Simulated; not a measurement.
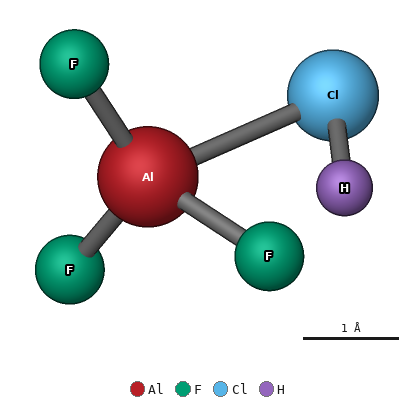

The structure as given in the input (ball-and-stick view, seen at a tilt). Sticks mark near contacts.

Molecular dynamics, with input and output: AlHClF₃ (part 1 of 5)

System: AlHClF₃.
Method: RKS PBE/def2-SVP.

It belongs to a series of runs on one base structure; here: dynamics from the highest image of the converged band.

**Input file**
```yaml
crystal:
  periodic: [false, false, false]
  atoms:
    - { symbol: Al, position_ang: [0.011894, -0.216563, 0.027371] }
    - { symbol: F, position_ang: [0.018414, 0.065962, 1.780474] }
    - { symbol: F, position_ang: [1.449101, 0.161581, -0.72005] }
    - { symbol: F, position_ang: [-1.454614, 0.082232, -0.698698] }
    - { symbol: Cl, position_ang: [0.078341, -2.410202, 0.875394] }
    - { symbol: H, position_ang: [0.055666, -1.28381, 1.805709] }
basis:
  gaussian: { orbitals: def2-SVP }
hamiltonian:
  xc: pbe
md:
  timestep: 0.5
  n_steps: 200
  ensemble: nve
  temperature: 100.0
  initial_velocities: maxwell_boltzmann
  seed: 5540
```

Run on 2 threads of Arm Neoverse V1, 24 GiB of memory available, shared host.

Launched with:
```bash
dft run input.yaml --threads 2 --pin off --max-ram 3072MiB --backend cpu --events-out ev --progress --plain --runs-dir out
```

**What the program printed**
```
Engine: dft, aarch64-unknown-linux-gnu
Functional definition: PBE
  parameter kappa = 0.804
  parameter beta = 0.06672455060314922
  exchange = pbe_x(kappa = kappa, mu = beta*pi^2/3)
  correlation = pbe_c(beta = beta)
890 factors; their error is unknown
mean field evaluation 1: about -27258.4531 eV, gradient 5.9e1 eV
mean field evaluation 2: about -27235.8462 eV, gradient 1.3e2 eV
mean field evaluation 4: about -27263.7531 eV, gradient 3.3e0 eV
mean field evaluation 8: about -27263.7735 eV, gradient 1.1e-1 eV
mean field evaluation 16: about -27263.7173 eV, gradient 8.2e-5 eV
mean field -27263.71731748 eV, -1001.9231314060 hartree, gradient 6.6e-6 eV, S^2 0.000000; 0 other end points of the search recorded, 0 dependent functions left out
the calculation of the forces begins
reference -27263.71735627 eV, -1001.9231328316 hartree; 29, 29 occupied and 54, 54 virtual orbitals, 890 factors
md step     0: t =     0.00 fs  T =   100.0 K  F+E_penalty+E_count = -27263.71731748 eV  E_kin = 0.051704 eV  conserved = -27263.66561348 eV  (27 SCF iters)
these checks for a lower state are left out or cut short: starts, cluster_reference, orbital_swaps, neighbouring_geometries, increment
890 factors; their error is unknown
mean field -27263.71697737 eV, -1001.9231189071 hartree, gradient 2.6e-5 eV, S^2 0.000000; 0 other end points of the search recorded, 0 dependent functions left out
the calculation of the forces begins
reference -27263.71701615 eV, -1001.9231203323 hartree; 29, 29 occupied and 54, 54 virtual orbitals, 890 factors
md step     1: t =     0.50 fs  T =    99.3 K  F+E_penalty+E_count = -27263.71697737 eV  E_kin = 0.051364 eV  conserved = -27263.66561322 eV  (28 SCF iters)
[... from here on the SCF iterations and repeated set-up lines of each step are left out, up to the last step ...]
md step     2: t =     1.00 fs  T =    97.4 K  F+E_penalty+E_count = -27263.71596830 eV  E_kin = 0.050357 eV  conserved = -27263.66561097 eV  (28 SCF iters)
md step     3: t =     1.50 fs  T =    94.2 K  F+E_penalty+E_count = -27263.71432965 eV  E_kin = 0.048723 eV  conserved = -27263.66560692 eV  (29 SCF iters)
md step     4: t =     2.00 fs  T =    90.0 K  F+E_penalty+E_count = -27263.71212966 eV  E_kin = 0.046528 eV  conserved = -27263.66560127 eV  (28 SCF iters)
md step     5: t =     2.50 fs  T =    84.8 K  F+E_penalty+E_count = -27263.70946169 eV  E_kin = 0.043867 eV  conserved = -27263.66559437 eV  (29 SCF iters)
md step     6: t =     3.00 fs  T =    79.0 K  F+E_penalty+E_count = -27263.70643876 eV  E_kin = 0.040852 eV  conserved = -27263.66558662 eV  (28 SCF iters)
md step     7: t =     3.50 fs  T =    72.7 K  F+E_penalty+E_count = -27263.70318729 eV  E_kin = 0.037609 eV  conserved = -27263.66557845 eV  (29 SCF iters)
md step     8: t =     4.00 fs  T =    66.3 K  F+E_penalty+E_count = -27263.69984021 eV  E_kin = 0.034270 eV  conserved = -27263.66557028 eV  (29 SCF iters)
md step     9: t =     4.50 fs  T =    59.9 K  F+E_penalty+E_count = -27263.69652997 eV  E_kin = 0.030968 eV  conserved = -27263.66556246 eV  (28 SCF iters)
md step    10: t =     5.00 fs  T =    53.8 K  F+E_penalty+E_count = -27263.69338202 eV  E_kin = 0.027826 eV  conserved = -27263.66555553 eV  (28 SCF iters)
md step    11: t =     5.50 fs  T =    48.3 K  F+E_penalty+E_count = -27263.69050806 eV  E_kin = 0.024959 eV  conserved = -27263.66554954 eV  (30 SCF iters)
md step    12: t =     6.00 fs  T =    43.4 K  F+E_penalty+E_count = -27263.68800189 eV  E_kin = 0.022457 eV  conserved = -27263.66554514 eV  (29 SCF iters)
md step    13: t =     6.50 fs  T =    39.4 K  F+E_penalty+E_count = -27263.68593413 eV  E_kin = 0.020392 eV  conserved = -27263.66554231 eV  (30 SCF iters)
md step    14: t =     7.00 fs  T =    36.4 K  F+E_penalty+E_count = -27263.68435039 eV  E_kin = 0.018809 eV  conserved = -27263.66554110 eV  (29 SCF iters)
md step    15: t =     7.50 fs  T =    34.3 K  F+E_penalty+E_count = -27263.68327003 eV  E_kin = 0.017729 eV  conserved = -27263.66554150 eV  (24 SCF iters)
md step    16: t =     8.00 fs  T =    33.2 K  F+E_penalty+E_count = -27263.68268674 eV  E_kin = 0.017143 eV  conserved = -27263.66554336 eV  (24 SCF iters)
md step    17: t =     8.50 fs  T =    32.9 K  F+E_penalty+E_count = -27263.68257071 eV  E_kin = 0.017024 eV  conserved = -27263.66554647 eV  (22 SCF iters)
md step    18: t =     9.00 fs  T =    33.5 K  F+E_penalty+E_count = -27263.68287224 eV  E_kin = 0.017322 eV  conserved = -27263.66555054 eV  (22 SCF iters)
md step    19: t =     9.50 fs  T =    34.8 K  F+E_penalty+E_count = -27263.68352658 eV  E_kin = 0.017971 eV  conserved = -27263.66555520 eV  (26 SCF iters)
md step    20: t =    10.00 fs  T =    36.6 K  F+E_penalty+E_count = -27263.68445951 eV  E_kin = 0.018899 eV  conserved = -27263.66556008 eV  (22 SCF iters)
md step    21: t =    10.50 fs  T =    38.7 K  F+E_penalty+E_count = -27263.68559327 eV  E_kin = 0.020028 eV  conserved = -27263.66556481 eV  (22 SCF iters)
md step    22: t =    11.00 fs  T =    41.2 K  F+E_penalty+E_count = -27263.68685212 eV  E_kin = 0.021283 eV  conserved = -27263.66556879 eV  (22 SCF iters)
md step    23: t =    11.50 fs  T =    43.7 K  F+E_penalty+E_count = -27263.68816858 eV  E_kin = 0.022596 eV  conserved = -27263.66557233 eV  (22 SCF iters)
md step    24: t =    12.00 fs  T =    46.2 K  F+E_penalty+E_count = -27263.68948579 eV  E_kin = 0.023911 eV  conserved = -27263.66557499 eV  (22 SCF iters)
md step    25: t =    12.50 fs  T =    48.7 K  F+E_penalty+E_count = -27263.69076125 eV  E_kin = 0.025185 eV  conserved = -27263.66557667 eV  (22 SCF iters)
md step    26: t =    13.00 fs  T =    51.0 K  F+E_penalty+E_count = -27263.69196751 eV  E_kin = 0.026390 eV  conserved = -27263.66557740 eV  (22 SCF iters)
md step    27: t =    13.50 fs  T =    53.2 K  F+E_penalty+E_count = -27263.69309156 eV  E_kin = 0.027514 eV  conserved = -27263.66557727 eV  (22 SCF iters)
md step    28: t =    14.00 fs  T =    55.2 K  F+E_penalty+E_count = -27263.69413288 eV  E_kin = 0.028556 eV  conserved = -27263.66557669 eV  (22 SCF iters)
md step    29: t =    14.50 fs  T =    57.1 K  F+E_penalty+E_count = -27263.69509970 eV  E_kin = 0.029524 eV  conserved = -27263.66557593 eV  (21 SCF iters)
md step    30: t =    15.00 fs  T =    58.9 K  F+E_penalty+E_count = -27263.69600469 eV  E_kin = 0.030430 eV  conserved = -27263.66557503 eV  (22 SCF iters)
md step    31: t =    15.50 fs  T =    60.5 K  F+E_penalty+E_count = -27263.69686111 eV  E_kin = 0.031287 eV  conserved = -27263.66557440 eV  (29 SCF iters)
md step    32: t =    16.00 fs  T =    62.1 K  F+E_penalty+E_count = -27263.69767802 eV  E_kin = 0.032104 eV  conserved = -27263.66557425 eV  (28 SCF iters)
md step    33: t =    16.50 fs  T =    63.6 K  F+E_penalty+E_count = -27263.69845674 eV  E_kin = 0.032882 eV  conserved = -27263.66557475 eV  (29 SCF iters)
md step    34: t =    17.00 fs  T =    65.0 K  F+E_penalty+E_count = -27263.69918842 eV  E_kin = 0.033612 eV  conserved = -27263.66557598 eV  (28 SCF iters)
md step    35: t =    17.50 fs  T =    66.3 K  F+E_penalty+E_count = -27263.69985295 eV  E_kin = 0.034275 eV  conserved = -27263.66557787 eV  (28 SCF iters)
md step    36: t =    18.00 fs  T =    67.4 K  F+E_penalty+E_count = -27263.70041975 eV  E_kin = 0.034839 eV  conserved = -27263.66558031 eV  (28 SCF iters)
md step    37: t =    18.50 fs  T =    68.2 K  F+E_penalty+E_count = -27263.70085009 eV  E_kin = 0.035267 eV  conserved = -27263.66558301 eV  (29 SCF iters)
md step    38: t =    19.00 fs  T =    68.7 K  F+E_penalty+E_count = -27263.70110122 eV  E_kin = 0.035516 eV  conserved = -27263.66558565 eV  (29 SCF iters)
md step    39: t =    19.50 fs  T =    68.7 K  F+E_penalty+E_count = -27263.70113179 eV  E_kin = 0.035544 eV  conserved = -27263.66558782 eV  (29 SCF iters)
md step    40: t =    20.00 fs  T =    68.3 K  F+E_penalty+E_count = -27263.70090803 eV  E_kin = 0.035319 eV  conserved = -27263.66558912 eV  (27 SCF iters)
md step    41: t =    20.50 fs  T =    67.3 K  F+E_penalty+E_count = -27263.70041017 eV  E_kin = 0.034821 eV  conserved = -27263.66558919 eV  (29 SCF iters)
md step    42: t =    21.00 fs  T =    65.9 K  F+E_penalty+E_count = -27263.69963807 eV  E_kin = 0.034050 eV  conserved = -27263.66558773 eV  (28 SCF iters)
md step    43: t =    21.50 fs  T =    63.9 K  F+E_penalty+E_count = -27263.69861560 eV  E_kin = 0.033031 eV  conserved = -27263.66558471 eV  (29 SCF iters)
md step    44: t =    22.00 fs  T =    61.5 K  F+E_penalty+E_count = -27263.69739217 eV  E_kin = 0.031812 eV  conserved = -27263.66558005 eV  (28 SCF iters)
md step    45: t =    22.50 fs  T =    58.9 K  F+E_penalty+E_count = -27263.69604213 eV  E_kin = 0.030468 eV  conserved = -27263.66557406 eV  (30 SCF iters)
md step    46: t =    23.00 fs  T =    56.3 K  F+E_penalty+E_count = -27263.69466045 eV  E_kin = 0.029093 eV  conserved = -27263.66556720 eV  (29 SCF iters)
md step    47: t =    23.50 fs  T =    53.8 K  F+E_penalty+E_count = -27263.69335569 eV  E_kin = 0.027796 eV  conserved = -27263.66556008 eV  (23 SCF iters)
md step    48: t =    24.00 fs  T =    51.6 K  F+E_penalty+E_count = -27263.69224080 eV  E_kin = 0.026687 eV  conserved = -27263.66555334 eV  (24 SCF iters)
md step    49: t =    24.50 fs  T =    50.0 K  F+E_penalty+E_count = -27263.69142284 eV  E_kin = 0.025875 eV  conserved = -27263.66554761 eV  (22 SCF iters)
md step    50: t =    25.00 fs  T =    49.2 K  F+E_penalty+E_count = -27263.69099311 eV  E_kin = 0.025450 eV  conserved = -27263.66554344 eV  (29 SCF iters)
md step    51: t =    25.50 fs  T =    49.3 K  F+E_penalty+E_count = -27263.69101897 eV  E_kin = 0.025478 eV  conserved = -27263.66554119 eV  (28 SCF iters)
md step    52: t =    26.00 fs  T =    50.3 K  F+E_penalty+E_count = -27263.69153826 eV  E_kin = 0.025997 eV  conserved = -27263.66554082 eV  (29 SCF iters)
md step    53: t =    26.50 fs  T =    52.3 K  F+E_penalty+E_count = -27263.69255809 eV  E_kin = 0.027016 eV  conserved = -27263.66554246 eV  (28 SCF iters)
md step    54: t =    27.00 fs  T =    55.1 K  F+E_penalty+E_count = -27263.69405531 eV  E_kin = 0.028510 eV  conserved = -27263.66554538 eV  (29 SCF iters)
md step    55: t =    27.50 fs  T =    58.9 K  F+E_penalty+E_count = -27263.69598248 eV  E_kin = 0.030433 eV  conserved = -27263.66554945 eV  (29 SCF iters)
md step    56: t =    28.00 fs  T =    63.3 K  F+E_penalty+E_count = -27263.69827317 eV  E_kin = 0.032719 eV  conserved = -27263.66555413 eV  (29 SCF iters)
md step    57: t =    28.50 fs  T =    68.3 K  F+E_penalty+E_count = -27263.70084971 eV  E_kin = 0.035291 eV  conserved = -27263.66555898 eV  (29 SCF iters)
md step    58: t =    29.00 fs  T =    73.6 K  F+E_penalty+E_count = -27263.70363006 eV  E_kin = 0.038066 eV  conserved = -27263.66556366 eV  (28 SCF iters)
md step    59: t =    29.50 fs  T =    79.2 K  F+E_penalty+E_count = -27263.70653353 eV  E_kin = 0.040966 eV  conserved = -27263.66556775 eV  (28 SCF iters)
md step    60: t =    30.00 fs  T =    84.9 K  F+E_penalty+E_count = -27263.70948555 eV  E_kin = 0.043914 eV  conserved = -27263.66557141 eV  (26 SCF iters)
md step    61: t =    30.50 fs  T =    90.6 K  F+E_penalty+E_count = -27263.71241939 eV  E_kin = 0.046845 eV  conserved = -27263.66557449 eV  (28 SCF iters)
md step    62: t =    31.00 fs  T =    96.1 K  F+E_penalty+E_count = -27263.71527753 eV  E_kin = 0.049700 eV  conserved = -27263.66557710 eV  (29 SCF iters)
md step    63: t =    31.50 fs  T =   101.4 K  F+E_penalty+E_count = -27263.71801101 eV  E_kin = 0.052432 eV  conserved = -27263.66557934 eV  (28 SCF iters)
md step    64: t =    32.00 fs  T =   106.4 K  F+E_penalty+E_count = -27263.72057815 eV  E_kin = 0.054997 eV  conserved = -27263.66558138 eV  (28 SCF iters)
md step    65: t =    32.50 fs  T =   110.9 K  F+E_penalty+E_count = -27263.72294286 eV  E_kin = 0.057360 eV  conserved = -27263.66558335 eV  (28 SCF iters)
md step    66: t =    33.00 fs  T =   115.1 K  F+E_penalty+E_count = -27263.72507319 eV  E_kin = 0.059488 eV  conserved = -27263.66558536 eV  (28 SCF iters)
md step    67: t =    33.50 fs  T =   118.7 K  F+E_penalty+E_count = -27263.72693974 eV  E_kin = 0.061353 eV  conserved = -27263.66558679 eV  (27 SCF iters)
md step    68: t =    34.00 fs  T =   121.7 K  F+E_penalty+E_count = -27263.72851875 eV  E_kin = 0.062930 eV  conserved = -27263.66558872 eV  (27 SCF iters)
md step    69: t =    34.50 fs  T =   124.2 K  F+E_penalty+E_count = -27263.72979081 eV  E_kin = 0.064200 eV  conserved = -27263.66559046 eV  (27 SCF iters)
md step    70: t =    35.00 fs  T =   126.0 K  F+E_penalty+E_count = -27263.73074598 eV  E_kin = 0.065155 eV  conserved = -27263.66559099 eV  (28 SCF iters)
md step    71: t =    35.50 fs  T =   127.3 K  F+E_penalty+E_count = -27263.73139086 eV  E_kin = 0.065800 eV  conserved = -27263.66559052 eV  (28 SCF iters)
md step    72: t =    36.00 fs  T =   128.0 K  F+E_penalty+E_count = -27263.73175276 eV  E_kin = 0.066164 eV  conserved = -27263.66558834 eV  (27 SCF iters)
md step    73: t =    36.50 fs  T =   128.2 K  F+E_penalty+E_count = -27263.73188679 eV  E_kin = 0.066303 eV  conserved = -27263.66558414 eV  (28 SCF iters)
md step    74: t =    37.00 fs  T =   128.2 K  F+E_penalty+E_count = -27263.73187878 eV  E_kin = 0.066301 eV  conserved = -27263.66557792 eV  (28 SCF iters)
md step    75: t =    37.50 fs  T =   128.2 K  F+E_penalty+E_count = -27263.73184334 eV  E_kin = 0.066273 eV  conserved = -27263.66557018 eV  (28 SCF iters)
md step    76: t =    38.00 fs  T =   128.3 K  F+E_penalty+E_count = -27263.73191490 eV  E_kin = 0.066353 eV  conserved = -27263.66556197 eV  (27 SCF iters)
md step    77: t =    38.50 fs  T =   129.0 K  F+E_penalty+E_count = -27263.73223073 eV  E_kin = 0.066676 eV  conserved = -27263.66555463 eV  (28 SCF iters)
md step    78: t =    39.00 fs  T =   130.3 K  F+E_penalty+E_count = -27263.73290877 eV  E_kin = 0.067359 eV  conserved = -27263.66554993 eV  (27 SCF iters)
md step    79: t =    39.50 fs  T =   132.4 K  F+E_penalty+E_count = -27263.73402323 eV  E_kin = 0.068474 eV  conserved = -27263.66554899 eV  (27 SCF iters)
md step    80: t =    40.00 fs  T =   135.5 K  F+E_penalty+E_count = -27263.73558695 eV  E_kin = 0.070035 eV  conserved = -27263.66555234 eV  (27 SCF iters)
md step    81: t =    40.50 fs  T =   139.2 K  F+E_penalty+E_count = -27263.73754507 eV  E_kin = 0.071986 eV  conserved = -27263.66555944 eV  (27 SCF iters)
md step    82: t =    41.00 fs  T =   143.5 K  F+E_penalty+E_count = -27263.73978496 eV  E_kin = 0.074216 eV  conserved = -27263.66556866 eV  (28 SCF iters)
md step    83: t =    41.50 fs  T =   148.1 K  F+E_penalty+E_count = -27263.74216141 eV  E_kin = 0.076584 eV  conserved = -27263.66557784 eV  (27 SCF iters)
md step    84: t =    42.00 fs  T =   152.7 K  F+E_penalty+E_count = -27263.74453072 eV  E_kin = 0.078946 eV  conserved = -27263.66558472 eV  (27 SCF iters)
md step    85: t =    42.50 fs  T =   157.0 K  F+E_penalty+E_count = -27263.74678569 eV  E_kin = 0.081198 eV  conserved = -27263.66558759 eV  (28 SCF iters)
md step    86: t =    43.00 fs  T =   161.1 K  F+E_penalty+E_count = -27263.74888214 eV  E_kin = 0.083296 eV  conserved = -27263.66558568 eV  (27 SCF iters)
md step    87: t =    43.50 fs  T =   164.9 K  F+E_penalty+E_count = -27263.75085122 eV  E_kin = 0.085272 eV  conserved = -27263.66557924 eV  (27 SCF iters)
md step    88: t =    44.00 fs  T =   168.7 K  F+E_penalty+E_count = -27263.75279530 eV  E_kin = 0.087226 eV  conserved = -27263.66556946 eV  (27 SCF iters)
md step    89: t =    44.50 fs  T =   172.7 K  F+E_penalty+E_count = -27263.75486937 eV  E_kin = 0.089311 eV  conserved = -27263.66555817 eV  (28 SCF iters)
md step    90: t =    45.00 fs  T =   177.4 K  F+E_penalty+E_count = -27263.75725218 eV  E_kin = 0.091705 eV  conserved = -27263.66554747 eV  (28 SCF iters)
md step    91: t =    45.50 fs  T =   182.9 K  F+E_penalty+E_count = -27263.76011259 eV  E_kin = 0.094573 eV  conserved = -27263.66553930 eV  (27 SCF iters)
md step    92: t =    46.00 fs  T =   189.6 K  F+E_penalty+E_count = -27263.76357717 eV  E_kin = 0.098041 eV  conserved = -27263.66553572 eV  (27 SCF iters)
md step    93: t =    46.50 fs  T =   197.6 K  F+E_penalty+E_count = -27263.76770151 eV  E_kin = 0.102164 eV  conserved = -27263.66553775 eV  (28 SCF iters)
md step    94: t =    47.00 fs  T =   206.8 K  F+E_penalty+E_count = -27263.77245200 eV  E_kin = 0.106906 eV  conserved = -27263.66554593 eV  (27 SCF iters)
md step    95: t =    47.50 fs  T =   216.9 K  F+E_penalty+E_count = -27263.77769845 eV  E_kin = 0.112139 eV  conserved = -27263.66555988 eV  (27 SCF iters)
md step    96: t =    48.00 fs  T =   227.5 K  F+E_penalty+E_count = -27263.78322125 eV  E_kin = 0.117643 eV  conserved = -27263.66557820 eV  (27 SCF iters)
md step    97: t =    48.50 fs  T =   238.2 K  F+E_penalty+E_count = -27263.78873419 eV  E_kin = 0.123136 eV  conserved = -27263.66559853 eV  (28 SCF iters)
md step    98: t =    49.00 fs  T =   248.2 K  F+E_penalty+E_count = -27263.79392306 eV  E_kin = 0.128305 eV  conserved = -27263.66561763 eV  (28 SCF iters)
md step    99: t =    49.50 fs  T =   257.0 K  F+E_penalty+E_count = -27263.79849702 eV  E_kin = 0.132865 eV  conserved = -27263.66563182 eV  (26 SCF iters)
md step   100: t =    50.00 fs  T =   264.2 K  F+E_penalty+E_count = -27263.80224586 eV  E_kin = 0.136608 eV  conserved = -27263.66563781 eV  (28 SCF iters)
md step   101: t =    50.50 fs  T =   269.7 K  F+E_penalty+E_count = -27263.80509021 eV  E_kin = 0.139457 eV  conserved = -27263.66563366 eV  (27 SCF iters)
md step   102: t =    51.00 fs  T =   273.7 K  F+E_penalty+E_count = -27263.80710920 eV  E_kin = 0.141489 eV  conserved = -27263.66561993 eV  (28 SCF iters)
md step   103: t =    51.50 fs  T =   276.4 K  F+E_penalty+E_count = -27263.80852938 eV  E_kin = 0.142929 eV  conserved = -27263.66560003 eV  (27 SCF iters)
md step   104: t =    52.00 fs  T =   278.7 K  F+E_penalty+E_count = -27263.80966867 eV  E_kin = 0.144089 eV  conserved = -27263.66557981 eV  (28 SCF iters)
md step   105: t =    52.50 fs  T =   281.0 K  F+E_penalty+E_count = -27263.81084445 eV  E_kin = 0.145278 eV  conserved = -27263.66556605 eV  (28 SCF iters)
md step   106: t =    53.00 fs  T =   283.7 K  F+E_penalty+E_count = -27263.81227157 eV  E_kin = 0.146708 eV  conserved = -27263.66556341 eV  (27 SCF iters)
md step   107: t =    53.50 fs  T =   287.1 K  F+E_penalty+E_count = -27263.81398957 eV  E_kin = 0.148416 eV  conserved = -27263.66557313 eV  (29 SCF iters)
md step   108: t =    54.00 fs  T =   290.6 K  F+E_penalty+E_count = -27263.81584605 eV  E_kin = 0.150254 eV  conserved = -27263.66559195 eV  (29 SCF iters)
md step   109: t =    54.50 fs  T =   293.9 K  F+E_penalty+E_count = -27263.81754636 eV  E_kin = 0.151933 eV  conserved = -27263.66561366 eV  (29 SCF iters)
md step   110: t =    55.00 fs  T =   296.1 K  F+E_penalty+E_count = -27263.81874905 eV  E_kin = 0.153118 eV  conserved = -27263.66563145 eV  (28 SCF iters)
md step   111: t =    55.50 fs  T =   296.9 K  F+E_penalty+E_count = -27263.81917198 eV  E_kin = 0.153532 eV  conserved = -27263.66564016 eV  (28 SCF iters)
md step   112: t =    56.00 fs  T =   296.0 K  F+E_penalty+E_count = -27263.81867408 eV  E_kin = 0.153036 eV  conserved = -27263.66563763 eV  (28 SCF iters)
md step   113: t =    56.50 fs  T =   293.3 K  F+E_penalty+E_count = -27263.81729143 eV  E_kin = 0.151667 eV  conserved = -27263.66562455 eV  (27 SCF iters)
md step   114: t =    57.00 fs  T =   289.4 K  F+E_penalty+E_count = -27263.81522676 eV  E_kin = 0.149622 eV  conserved = -27263.66560439 eV  (28 SCF iters)
```

The PBE/def2-SVP dynamics run behind this (6 atoms in its input) took 4.3 min (wall time) on 2 threads of Arm Neoverse V1. The machine was shared, and the program was a development build.
